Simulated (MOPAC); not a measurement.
## Run report: CH2FNZn, geometry relaxation

System: CH2FNZn, SMILES C=[N][Zn][F].
Method: PM7-, closed shell (MOPAC 23.2.5).

The atoms were displaced at random from an optimised geometry.

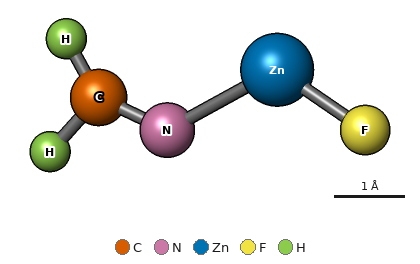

*The structure as given in the input (ball-and-stick view, seen at a tilt). Sticks mark near contacts.*

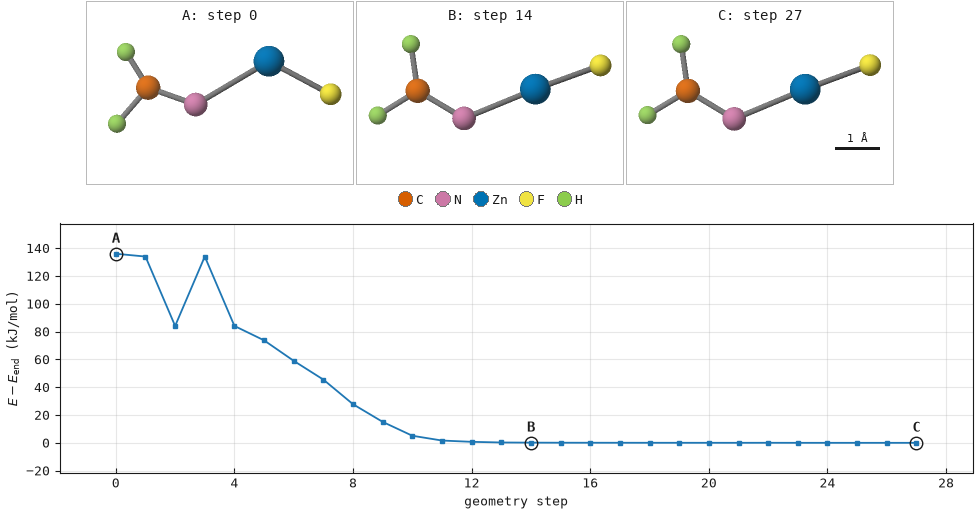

*Frames of the relaxation (ball-and-stick view, seen at a tilt) above the curves, on which the letters mark them (steps are counted from 0).*

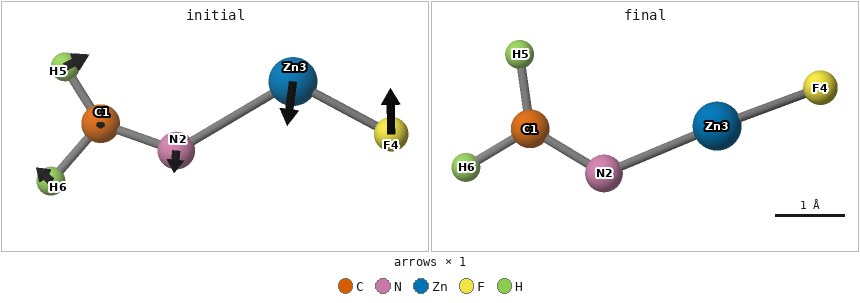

*Before (left) and after (right) the relaxation, at one scale (ball-and-stick view, seen at a tilt). The black arrows give the displacements, at true length.*

The atom that moves furthest after the best rigid fit is F4 (0.68 Å). By element the largest moves are F 0.68 Å, Zn 0.65 Å, H 0.40 Å, N 0.33 Å, C 0.08 Å. Among the contacts that change: N2–Zn3 1.985 → 1.804 Å, C1–H5 0.974 → 1.092 Å, C1–N2 1.189 → 1.267 Å, Zn3–F4 1.655 → 1.623 Å. Among the angles that change: N2–Zn3–F4 121.9° → 177.7°, N2–C1–H5 141.2° → 129.0°, N2–C1–H6 111.3° → 118.7°. Over 27 geometry steps the energy falls by 136.0 kJ/mol. (Atoms are counted from 1 in the order of the input.)

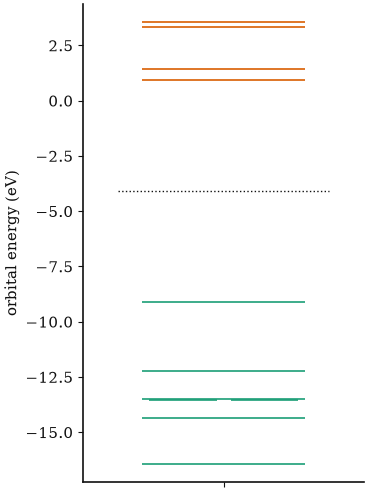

*Orbital energies near the frontier; the dotted line parts filled from empty levels, and levels within 0.02 eV of each other stand side by side.*

Highest filled −9.09 eV, lowest empty 0.91 eV, 10.00 eV apart.

The input that produced these results follows, with the program's output.

**Input (mol.mop)**
```
pm7- lbfgs gnorm=0.05 cycles=200 aux(precision=9) threads=1
CH2FNZn optimise

C
N 1 r2
Zn 2 r3 1 a3
F 3 r4 2 a4 1 d4
H 1 r5 2 a5 3 d5
H 1 r6 5 a6 2 d6

r2 1.188614
r3 1.984933
a3 130.342750
r4 1.655046
a4 121.949740
d4 178.743740
r5 0.974421
a5 141.213120
d5 -8.349010
r6 1.105004
a6 106.904930
d6 169.983690
```

Launch command:
```bash
mopac mol.mop
```

**The program's output**
```
MOPAC v23.2.5
PM7- CALCULATION RESULTS

 *  PM7        - The PM7 Hamiltonian to be used
 *  LBFGS      - USE THE LBFGS GEOMETRY OPTIMIZER
 *  THREADS=1  - MULTI-THREADING NOT USED
 *  CYCLES=    - DO A MAXIMUM OF 200 STEPS
 *  GNORM      - EXIT WHEN GRADIENT NORM DROPS BELOW 0.050
 *  AUX        - OUTPUT AUXILIARY INFORMATION
pm7- lbfgs gnorm=0.05 cycles=200 aux(precision=9) threads=1 SYMMETRY
 CH2FNZn optimise

  ATOM    CHEMICAL      BOND LENGTH      BOND ANGLE     TWIST ANGLE
 NUMBER    SYMBOL       (ANGSTROMS)      (DEGREES)       (DEGREES)
   (I)                     NA:I           NB:NA:I       NC:NB:NA:I       NA    NB    NC
     1       C          0.00000000       0.0000000       0.0000000        0     0     0
     2       N          1.18861400  *    0.0000000       0.0000000        1     0     0
     3      Zn          1.98493300  *  130.3427500  *    0.0000000        2     1     0
     4       F          1.65504600  *  121.9497400  *  178.7437400  *     3     2     1
     5       H          0.97442100  *  141.2131200  *   -8.3490100  *     1     2     3
     6       H          1.10500400  *  106.9049300  *  169.9836900  *     1     5     2

          CARTESIAN COORDINATES

    NO.       ATOM           X           Y           Z

     1         C          0.0000      0.0000      0.0000
     2         N          1.1886      0.0000      0.0000
     3        Zn          2.4736      1.5129      0.0000
     4         F          4.1106      1.2715      0.0308
     5         H         -0.7595      0.6039      0.0886
     6         H         -0.4017     -1.0288      0.0349

           Empirical Formula: C H2 N Zn F  =     6 atoms

      MOLECULAR POINT GROUP   :   C1

      RHF CALCULATION, NO. OF DOUBLY OCCUPIED LEVELS = 10

          Geometry optimization using L-BFGS
 CYCLE:     1 TIME:   0.000 TIME LEFT:  2.00D  GRAD.:   220.818 HEAT:  27.04725
 CYCLE:     2 TIME:   0.000 TIME LEFT:  2.00D  GRAD.:   215.120 HEAT:  26.56594
 CYCLE:     3 TIME:   0.008 TIME LEFT:  2.00D  GRAD.:    64.425 HEAT:  14.63877
 CYCLE:     4 TIME:   0.000 TIME LEFT:  2.00D  GRAD.:   215.128 HEAT:  26.56583
 CYCLE:     5 TIME:   0.000 TIME LEFT:  2.00D  GRAD.:    64.421 HEAT:  14.63680
 CYCLE:     6 TIME:   0.000 TIME LEFT:  2.00D  GRAD.:    58.565 HEAT:  12.16057
 CYCLE:     7 TIME:   0.000 TIME LEFT:  2.00D  GRAD.:    58.829 HEAT:  8.637311
 CYCLE:     8 TIME:   0.008 TIME LEFT:  2.00D  GRAD.:    46.965 HEAT:  5.408208
 CYCLE:     9 TIME:   0.000 TIME LEFT:  2.00D  GRAD.:    36.430 HEAT:  1.179436
 CYCLE:    10 TIME:   0.000 TIME LEFT:  2.00D  GRAD.:    34.781 HEAT: -1.855824
 CYCLE:    11 TIME:   0.000 TIME LEFT:  2.00D  GRAD.:    19.560 HEAT: -4.239858
 CYCLE:    12 TIME:   0.000 TIME LEFT:  2.00D  GRAD.:    16.783 HEAT: -5.062798
 CYCLE:    13 TIME:   0.000 TIME LEFT:  2.00D  GRAD.:    10.207 HEAT: -5.284307
 CYCLE:    14 TIME:   0.008 TIME LEFT:  2.00D  GRAD.:     3.275 HEAT: -5.397677
 CYCLE:    15 TIME:   0.000 TIME LEFT:  2.00D  GRAD.:     2.362 HEAT: -5.424377
 CYCLE:    16 TIME:   0.000 TIME LEFT:  2.00D  GRAD.:     0.985 HEAT: -5.437532
 CYCLE:    17 TIME:   0.000 TIME LEFT:  2.00D  GRAD.:     0.889 HEAT: -5.441884
 CYCLE:    18 TIME:   0.000 TIME LEFT:  2.00D  GRAD.:     2.843 HEAT: -5.445257
 CYCLE:    19 TIME:   0.008 TIME LEFT:  2.00D  GRAD.:     1.031 HEAT: -5.448278
 CYCLE:    20 TIME:   0.000 TIME LEFT:  2.00D  GRAD.:     0.814 HEAT: -5.450285
 CYCLE:    21 TIME:   0.000 TIME LEFT:  2.00D  GRAD.:     0.656 HEAT: -5.451352
 CYCLE:    22 TIME:   0.000 TIME LEFT:  2.00D  GRAD.:     0.743 HEAT: -5.452816
 CYCLE:    23 TIME:   0.000 TIME LEFT:  2.00D  GRAD.:     2.763 HEAT: -5.448402
 CYCLE:    24 TIME:   0.000 TIME LEFT:  2.00D  GRAD.:     0.459 HEAT: -5.455725
 CYCLE:    25 TIME:   0.008 TIME LEFT:  2.00D  GRAD.:     0.215 HEAT: -5.456266
 CYCLE:    26 TIME:   0.000 TIME LEFT:  2.00D  GRAD.:     0.169 HEAT: -5.456392
 CYCLE:    27 TIME:   0.000 TIME LEFT:  2.00D  GRAD.:     0.093 HEAT: -5.456426
 CYCLE:    28 TIME:   0.000 TIME LEFT:  2.00D  GRAD.:     0.021 HEAT: -5.456443

 -------------------------------------------------------------------------------
 pm7- lbfgs gnorm=0.05 cycles=200 aux(precision=9) threads=1 SYMMETRY
 CH2FNZn optimise

     HERBERTS TEST WAS SATISFIED IN BFGS
     SCF FIELD WAS ACHIEVED

                              PM7- CALCULATION

          FINAL HEAT OF FORMATION =         -5.45644 KCAL/MOL =     -22.82976 KJ/MOL

          COSMO AREA              =         97.08 SQUARE ANGSTROMS
          COSMO VOLUME            =         73.62 CUBIC ANGSTROMS

          GRADIENT NORM           =          0.02072          =       0.00846 PER ATOM
          IONIZATION POTENTIAL    =          9.094414 EV
          HOMO LUMO ENERGIES (EV) =         -9.094  0.914
          NO. OF FILLED LEVELS    =         10
          MOLECULAR WEIGHT        =        112.4119         POINT GROUP:  Cs

          MOLECULAR DIMENSIONS (Angstroms)

            Atom       Atom       Distance
            H     6    F     4     5.35576
            H     5    N     2     1.95773
            N     2   Zn     3     0.00081

          SCF CALCULATIONS        =         29

          WALL-CLOCK TIME         =      0.055 SECONDS
          COMPUTATION TIME        =      0.050 SECONDS

  ATOM    CHEMICAL      BOND LENGTH      BOND ANGLE     TWIST ANGLE
 NUMBER    SYMBOL       (ANGSTROMS)      (DEGREES)       (DEGREES)
   (I)                     NA:I           NB:NA:I       NC:NB:NA:I       NA    NB    NC
     1       C          0.00000000       0.0000000       0.0000000        0     0     0
     2       N          1.26733746  *    0.0000000       0.0000000        1     0     0
     3      Zn          1.80447843  *  126.8328402  *    0.0000000        2     1     0
     4       F          1.62311323  *  177.6917421  *  178.9005944  *     3     2     1
     5       H          1.09245741  *  129.0312217  *   -0.0411988  *     1     2     3
     6       H          1.10075979  *  112.3114466  * -179.9967016  *     1     5     2

                             CARTESIAN COORDINATES

   1    C        0.000000000     0.000000000     0.000000000
   2    N        1.267337455     0.000000000     0.000000000
   3   Zn        2.349090613     1.444282693     0.000000000
   4    F        3.373642478     2.703166504     0.001254301
   5    H       -0.687968258     0.848623880     0.000610207
   6    H       -0.527891540    -0.965920324    -0.000753174

           Empirical Formula: C H2 N Zn F  =     6 atoms

      MOLECULAR POINT GROUP   :   Cs

                  EIGENVALUES
 -36.99693 -34.47777 -21.66303 -16.44994 -14.37513 -13.52665 -13.52293 -13.48470
 -12.21551  -9.09441   0.91381   1.45631   3.33669   3.57029   4.93438   5.20079
   5.56447   6.40634

              NET ATOMIC CHARGES AND DIPOLE CONTRIBUTIONS

  ATOM NO.   TYPE          CHARGE      No. of ELECS.   s-Pop       p-Pop
    1          C          -0.025630        4.0256     1.10366     2.92197
    2          N          -0.510783        5.5108     1.70172     3.80907
    3         Zn           0.852793        1.1472     0.68550     0.46171
    4          F          -0.539474        7.5395     1.93704     5.60243
    5          H           0.092981        0.9070     0.90702
    6          H           0.130112        0.8699     0.86989
 DIPOLE           X         Y         Z       TOTAL
 POINT-CHG.    -2.866    -1.313    -0.003     3.153
 HYBRID         0.270     1.077    -0.000     1.110
 SUM           -2.596    -0.236    -0.004     2.607

          ATOMIC ORBITAL ELECTRON POPULATIONS

     Atom    s        px        py        pz
    1  C   1.10366   0.91793   1.10223   0.90180
    2  N   1.70172   1.17692   1.54456   1.08759
    3 Zn   0.68550   0.19282   0.23265   0.03624
    4  F   1.93704   1.84764   1.78042   1.97438
    5  H   0.90702
    6  H   0.86989

 *                    *
 * JOB ENDED NORMALLY *
 *                    *

 TOTAL JOB TIME:             0.05 SECONDS

 == MOPAC DONE ==
```

**Trajectory as extended XYZ (Å, eV, eV/Å), 28 frames, from step=0 to step=27**
```
6
Properties=species:S:1:pos:R:3 step=0 energy=1.17288
C     0.0000    0.0000    0.0000
N     1.1886    0.0000    0.0000
Zn    2.4736    1.5129    0.0000
F     4.1106    1.2715    0.0308
H    -0.7595    0.6039    0.0886
H    -0.4017   -1.0288    0.0349
6
Properties=species:S:1:pos:R:3 step=1 energy=1.15201
C     0.0000    0.0000    0.0000
N     1.1906    0.0000    0.0000
Zn    2.4752    1.5126    0.0000
F     4.1122    1.2718    0.0308
H    -0.7600    0.6046    0.0887
H    -0.4022   -1.0289    0.0348
6
Properties=species:S:1:pos:R:3 step=2 energy=0.63480
C     0.0000    0.0000    0.0000
N     1.2617    0.0000    0.0000
Zn    2.5158    1.4925    0.0000
F     4.1509    1.2952    0.0302
H    -0.7870    0.6472    0.0948
H    -0.4290   -1.0306    0.0322
6
Properties=species:S:1:pos:R:3 step=3 energy=1.15200
C     0.0000    0.0000    0.0000
N     1.1906    0.0000    0.0000
Zn    2.4752    1.5126    0.0000
F     4.1122    1.2718    0.0308
H    -0.7600    0.6046    0.0887
H    -0.4022   -1.0289    0.0348
6
Properties=species:S:1:pos:R:3 step=4 energy=0.63471
C     0.0000    0.0000    0.0000
N     1.2617    0.0000    0.0000
Zn    2.5158    1.4925    0.0000
F     4.1509    1.2953    0.0302
H    -0.7870    0.6472    0.0948
H    -0.4290   -1.0306    0.0321
6
Properties=species:S:1:pos:R:3 step=5 energy=0.52733
C     0.0000    0.0000    0.0000
N     1.2773    0.0000    0.0000
Zn    2.5044    1.4770    0.0000
F     4.1379    1.3205    0.0297
H    -0.8000    0.6765    0.0989
H    -0.4475   -1.0273    0.0296
6
Properties=species:S:1:pos:R:3 step=6 energy=0.37455
C     0.0000    0.0000    0.0000
N     1.2848    0.0000    0.0000
Zn    2.4483    1.4412    0.0000
F     4.0759    1.3957    0.0284
H    -0.8100    0.7364    0.1069
H    -0.4886   -1.0105    0.0224
6
Properties=species:S:1:pos:R:3 step=7 energy=0.23452
C     0.0000    0.0000    0.0000
N     1.2782    0.0000    0.0000
Zn    2.3835    1.4107    0.0000
F     3.9972    1.5434    0.0260
H    -0.7814    0.7907    0.1129
H    -0.5363   -0.9752    0.0098
6
Properties=species:S:1:pos:R:3 step=8 energy=0.05115
C     0.0000    0.0000    0.0000
N     1.2638    0.0000    0.0000
Zn    2.3296    1.3998    0.0000
F     3.8737    1.8706    0.0204
H    -0.7158    0.8624    0.1181
H    -0.5931   -0.9251   -0.0168
6
Properties=species:S:1:pos:R:3 step=9 energy=-0.08048
C     0.0000    0.0000    0.0000
N     1.2586    0.0000    0.0000
Zn    2.3190    1.4112    0.0000
F     3.7350    2.1891    0.0141
H    -0.6396    0.9063    0.1145
H    -0.6154   -0.8925   -0.0501
6
Properties=species:S:1:pos:R:3 step=10 energy=-0.18386
C     0.0000    0.0000    0.0000
N     1.2649    0.0000    0.0000
Zn    2.3375    1.4206    0.0000
F     3.5782    2.4654    0.0074
H    -0.6192    0.9089    0.0945
H    -0.5540   -0.9394   -0.0841
6
Properties=species:S:1:pos:R:3 step=11 energy=-0.21954
C     0.0000    0.0000    0.0000
N     1.2726    0.0000    0.0000
Zn    2.3788    1.4283    0.0000
F     3.3933    2.6747    0.0008
H    -0.6515    0.8754    0.0551
H    -0.5173   -0.9413   -0.0566
6
Properties=species:S:1:pos:R:3 step=12 energy=-0.22915
C     0.0000    0.0000    0.0000
N     1.2657    0.0000    0.0000
Zn    2.3752    1.4312    0.0000
F     3.3914    2.7036    0.0005
H    -0.6692    0.8604    0.0463
H    -0.5278   -0.9808   -0.0441
6
Properties=species:S:1:pos:R:3 step=13 energy=-0.23406
C     0.0000    0.0000    0.0000
N     1.2679    0.0000    0.0000
Zn    2.3732    1.4290    0.0000
F     3.4337    2.6592    0.0017
H    -0.6755    0.8567    0.0472
H    -0.5246   -0.9683   -0.0389
6
Properties=species:S:1:pos:R:3 step=14 energy=-0.23522
C     0.0000    0.0000    0.0000
N     1.2680    0.0000    0.0000
Zn    2.3694    1.4289    0.0000
F     3.4128    2.6722    0.0013
H    -0.6828    0.8513    0.0414
H    -0.5237   -0.9660   -0.0301
6
Properties=species:S:1:pos:R:3 step=15 energy=-0.23579
C     0.0000    0.0000    0.0000
N     1.2670    0.0000    0.0000
Zn    2.3615    1.4326    0.0000
F     3.4000    2.6792    0.0013
H    -0.6891    0.8473    0.0352
H    -0.5268   -0.9657   -0.0206
6
Properties=species:S:1:pos:R:3 step=16 energy=-0.23598
C     0.0000    0.0000    0.0000
N     1.2671    0.0000    0.0000
Zn    2.3564    1.4363    0.0000
F     3.3869    2.6907    0.0012
H    -0.6892    0.8468    0.0313
H    -0.5292   -0.9653   -0.0169
6
Properties=species:S:1:pos:R:3 step=17 energy=-0.23613
C     0.0000    0.0000    0.0000
N     1.2658    0.0000    0.0000
Zn    2.3447    1.4465    0.0000
F     3.3588    2.7150    0.0011
H    -0.6907    0.8467    0.0220
H    -0.5307   -0.9649   -0.0085
6
Properties=species:S:1:pos:R:3 step=18 energy=-0.23626
C     0.0000    0.0000    0.0000
N     1.2670    0.0000    0.0000
Zn    2.3444    1.4474    0.0000
F     3.3591    2.7152    0.0011
H    -0.6895    0.8477    0.0213
H    -0.5308   -0.9648   -0.0087
6
Properties=species:S:1:pos:R:3 step=19 energy=-0.23635
C     0.0000    0.0000    0.0000
N     1.2677    0.0000    0.0000
Zn    2.3426    1.4502    0.0000
F     3.3566    2.7181    0.0012
H    -0.6883    0.8487    0.0190
H    -0.5295   -0.9651   -0.0080
6
Properties=species:S:1:pos:R:3 step=20 energy=-0.23639
C     0.0000    0.0000    0.0000
N     1.2678    0.0000    0.0000
Zn    2.3418    1.4514    0.0000
F     3.3569    2.7180    0.0012
H    -0.6877    0.8486    0.0172
H    -0.5278   -0.9657   -0.0075
6
Properties=species:S:1:pos:R:3 step=21 energy=-0.23646
C     0.0000    0.0000    0.0000
N     1.2679    0.0000    0.0000
Zn    2.3399    1.4536    0.0000
F     3.3538    2.7205    0.0012
H    -0.6884    0.8482    0.0110
H    -0.5268   -0.9666   -0.0035
6
Properties=species:S:1:pos:R:3 step=22 energy=-0.23627
C     0.0000    0.0000    0.0000
N     1.2672    0.0000    0.0000
Zn    2.3480    1.4420    0.0000
F     3.3750    2.6985    0.0013
H    -0.6814    0.8509    0.0007
H    -0.5251   -0.9650   -0.0050
6
Properties=species:S:1:pos:R:3 step=23 energy=-0.23658
C     0.0000    0.0000    0.0000
N     1.2674    0.0000    0.0000
Zn    2.3453    1.4474    0.0000
F     3.3658    2.7092    0.0012
H    -0.6872    0.8490    0.0046
H    -0.5267   -0.9662   -0.0026
6
Properties=species:S:1:pos:R:3 step=24 energy=-0.23661
C     0.0000    0.0000    0.0000
N     1.2674    0.0000    0.0000
Zn    2.3464    1.4466    0.0000
F     3.3680    2.7077    0.0012
H    -0.6880    0.8485    0.0014
H    -0.5272   -0.9661   -0.0004
6
Properties=species:S:1:pos:R:3 step=25 energy=-0.23661
C     0.0000    0.0000    0.0000
N     1.2673    0.0000    0.0000
Zn    2.3491    1.4444    0.0000
F     3.3739    2.7030    0.0013
H    -0.6880    0.8489    0.0015
H    -0.5278   -0.9659   -0.0014
6
Properties=species:S:1:pos:R:3 step=26 energy=-0.23661
C     0.0000    0.0000    0.0000
N     1.2673    0.0000    0.0000
Zn    2.3493    1.4442    0.0000
F     3.3738    2.7031    0.0013
H    -0.6879    0.8485    0.0010
H    -0.5281   -0.9659   -0.0010
6
Properties=species:S:1:pos:R:3 step=27 energy=-0.23661
C     0.0000    0.0000    0.0000
N     1.2673    0.0000    0.0000
Zn    2.3491    1.4443    0.0000
F     3.3736    2.7032    0.0013
H    -0.6880    0.8486    0.0006
H    -0.5279   -0.9659   -0.0008
```

**Summary**

```csv
quantity,value
outcome,converged
heat of formation,−5.46 kcal/mol
basis functions,18
HOMO,−9.09 eV
LUMO,0.91 eV
dipole moment,2.61 D
hardware,"1 thread of Arm Neoverse N1, 98 GiB of memory available, shared host"
peak memory,0.12 GiB
```

**Remarks**

MOPAC's energies along a path are heats of formation.
